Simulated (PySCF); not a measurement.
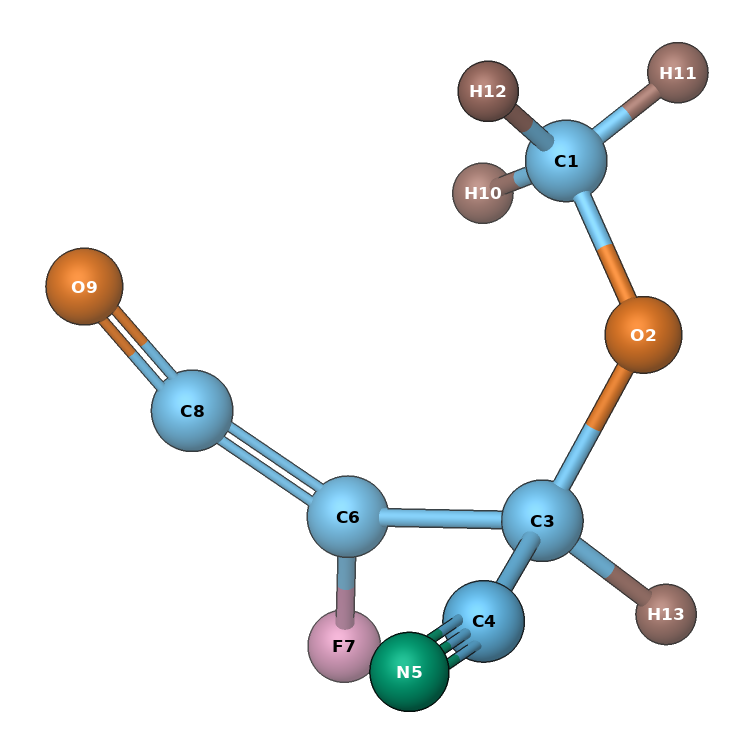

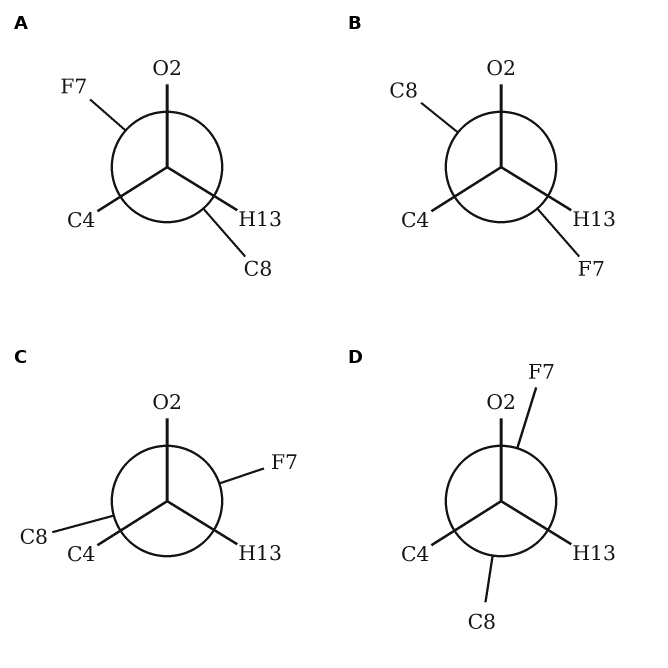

Distant atoms are faded towards the background colour. Bonds that would overlap in a projection are set slightly apart. Geometry: a frame of a GFN2-xTB molecular-dynamics simulation, not a minimum.

> Which Newman projection shows the view along C3–C6, with C3 in front?

B. The torsion angle O2–C3–C6–F7 is 131°, anticlinal.

Cost: the PBE0/pcSseg-1 NMR shielding run behind this (13 atoms in its input) took 59 s (wall time) on one thread (processor not recorded).
